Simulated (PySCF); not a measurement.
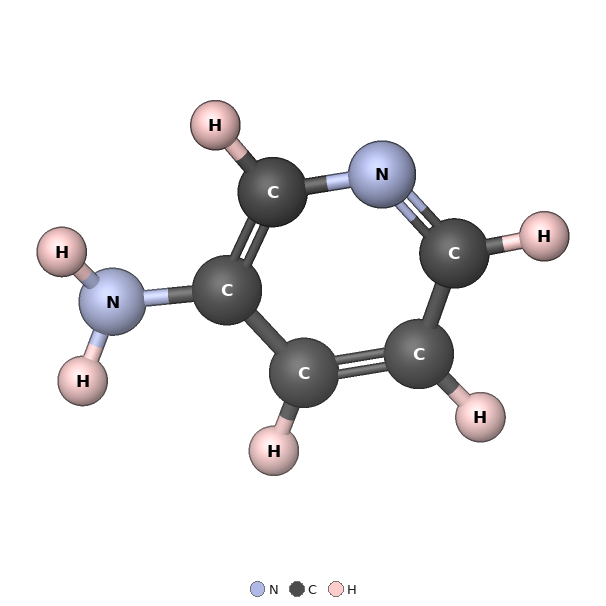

The geometry was computed by an optimisation with PBE0-D3(BJ)/def2-SVP. No frequency run is at hand to confirm it as a minimum. Properties computed with PBE0/pcSseg-1, gas phase (PySCF 2.14.0).

### What is the dipole moment?

3.46 D.

### Give the HOMO energy (Kohn–Sham orbital) at this level.

−6.23 eV.

### Estimate the LUMO energy (Kohn–Sham orbital).

−0.55 eV.

Run time: the PBE0/pcSseg-1 NMR shielding run behind this (13 atoms in its input) needed 16 s on one thread (processor not recorded).
